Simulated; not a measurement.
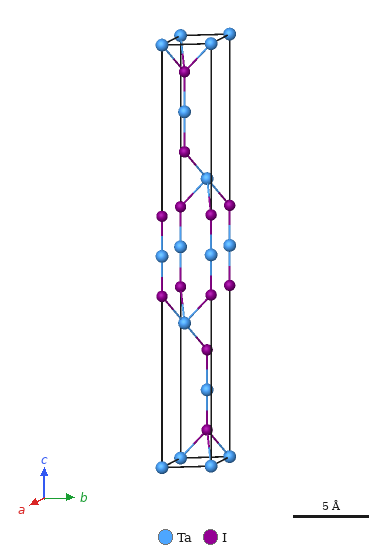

Crystal structure, ball-and-stick style, seen slightly off an axis. The frame is the conventional unit cell; atoms at its boundary are shown with their periodic copies. Cell: a = 3.34 Å, b = 3.34 Å, c = 29.13 Å, α = 90.00°, β = 90.00°, γ = 120.00°.

Origin of the cell: a structure type filled with these elements by a generator (whether the compound takes this form wasn't checked). Earlier steps of the study, as a rule a relaxation of our own, may have changed the cell and positions, so they can lie some per cent off the listed ones. It was the input of a calculation with the program.

Question: Summary of the structure:

Answer: Formula: TaI. Space group R-3m (No. 166), lattice rhombohedral (trigonal R). With Z = 6, the cell contains 6 Ta, 6 I. Each I atom has four Ta at about 2.8 Å around it. Ta takes two kinds of site: 3a with six I at about 2.8 Å; 3b with two I in a linear arrangement at about 2.8 Å. Not all metal-metal contacts are counted. The bonds build a three-dimensional framework.

The calculation used an electronic-structure code, DFT PBE, scalar-relativistic, plane waves, PAW, with plane waves up to 420 eV, k-points about 0.12 Å⁻¹ apart, Gaussian smearing of 0.1 eV, no spin polarisation.

Question: What is the electronic character?

Answer: A metal: bands cross the Fermi level.

Question: Give the Bader charge of each element.

Answer: Ta +0.31 to +0.86 e; I -0.59 e.

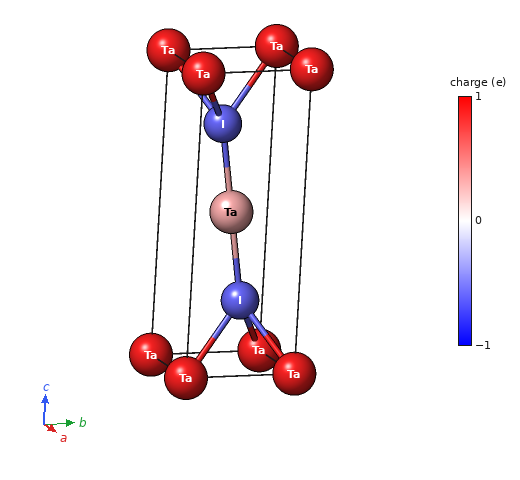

The atoms coloured by those charges. The run's cell of 4 atoms is drawn in a reduced setting, so axes and origin can differ from the first picture.

Question: Does this geometry sit at a stationary point of the energy?

Answer: Yes. All forces vanish to within 0.01 eV/Å. The pressure is 0.0 GPa, close to zero.

Run time: the PBE single point behind this (4 atoms in its input) took 11 min of wall time on one thread of Intel Xeon at 2.5 GHz (Skylake/Cascade Lake), with a peak memory of 2.4 GiB. Launch command: `dft run input.yaml --threads 1 --pin off --max-ram 2560MiB --backend cpu --events-out ev --progress --plain --runs-dir out`. The host was shared, so the time is rough. The program was a development build.
